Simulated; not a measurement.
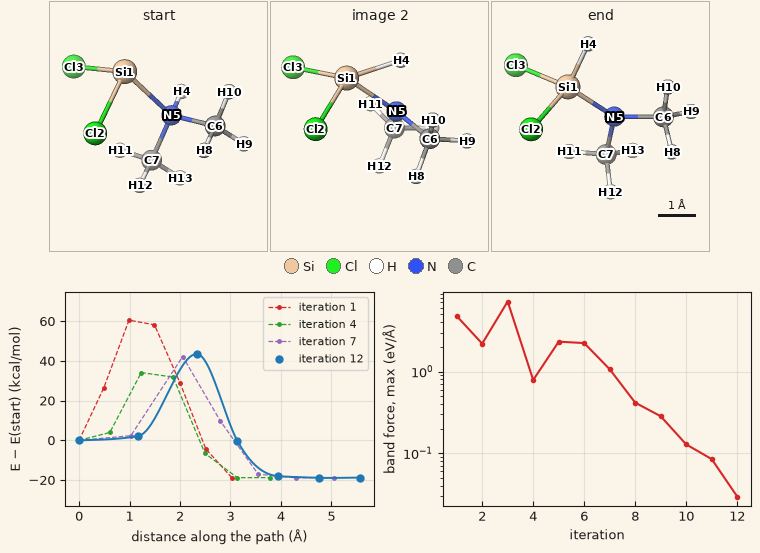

A search for the minimum-energy path of C$_{2}$H$_{7}$Cl$_{2}$NSi by the nudged elastic band. Images are numbered from 0 (start) to 6 (end). The plot follows the band through its iterations. The picture is a ball-and-stick view, seen from a free direction.

Computed with RKS PBE0-D4/def2-SVP.

Input
```yaml
crystal:
  periodic: [false, false, false]
  atoms:
    - {symbol: Si, position_ang: [-0.619291, -1.896539, -0.475292]}
    - {symbol: Cl, position_ang: [1.179398, -1.783269, -1.630786]}
    - {symbol: Cl, position_ang: [-2.064878, -1.202148, -1.898188]}
    - {symbol: H, position_ang: [-1.296834, 0.169594, 0.653095]}
    - {symbol: N, position_ang: [-0.367700, -0.007416, 0.276042]}
    - {symbol: C, position_ang: [0.585648, -0.080183, 1.392362]}
    - {symbol: C, position_ang: [-0.039280, 1.085220, -0.651665]}
    - {symbol: H, position_ang: [1.572050, -0.307722, 0.987931]}
    - {symbol: H, position_ang: [0.625008, 0.867132, 1.934638]}
    - {symbol: H, position_ang: [0.290025, -0.883700, 2.067708]}
    - {symbol: H, position_ang: [-0.781730, 1.111410, -1.446862]}
    - {symbol: H, position_ang: [0.937971, 0.886956, -1.087821]}
    - {symbol: H, position_ang: [-0.020289, 2.040767, -0.121163]}
basis:
  gaussian: {orbitals: def2-SVP}
hamiltonian: {xc: pbe0, dispersion: d4}
neb:
  images: 5
  climbing: true
  max_iterations: 40
  initial_path: idpp
  final_atoms:
    - {symbol: Si, position_ang: [-0.791880, -1.311420, -0.411955]}
    - {symbol: Cl, position_ang: [0.466245, -2.491074, -1.537876]}
    - {symbol: Cl, position_ang: [-2.404330, -0.910602, -1.604317]}
    - {symbol: H, position_ang: [-1.199328, -2.106358, 0.759427]}
    - {symbol: N, position_ang: [-0.097003, 0.137225, 0.113583]}
    - {symbol: C, position_ang: [0.636695, 0.181911, 1.358914]}
    - {symbol: C, position_ang: [0.174307, 1.249265, -0.768424]}
    - {symbol: H, position_ang: [1.722632, 0.161920, 1.197932]}
    - {symbol: H, position_ang: [0.392979, 1.097274, 1.910223]}
    - {symbol: H, position_ang: [0.373465, -0.668894, 1.991162]}
    - {symbol: H, position_ang: [-0.436223, 1.182352, -1.669825]}
    - {symbol: H, position_ang: [1.229455, 1.283895, -1.069437]}
    - {symbol: H, position_ang: [-0.066914, 2.194605, -0.269407]}
```

Command:
```bash
dft run in.yaml --threads 2 --pin off --events-out ev --progress --plain --max-ram 31744MiB --backend cpu
```

> Judge this run.

The run is converged, with reservations. The band converged in 12 iterations. The largest component of the band force went from 4.8 to 0.03 eV/Å. The climbing image converged on the top of the path. The largest force component is 0.31 eV/Å at the start and 0.39 eV/Å at the end; unless such forces sit on atoms held in place, that end is no minimum, and the barrier measured from it can be far off. The first iteration put the highest image at 60.6 kcal/mol. The energy climbs by 43.5 kcal/mol to image 2 and then falls by 62.3 kcal/mol, so the end point sits at −18.8 kcal/mol. Image 5 lies below both ends, at −18.8 kcal/mol, so an end isn't at the bottom of its valley.

The run took of the order of 10 core-minutes on a shared host.

Hardware: 2 threads of AMD EPYC 7R13. The machine was shared, and the program was a development build.
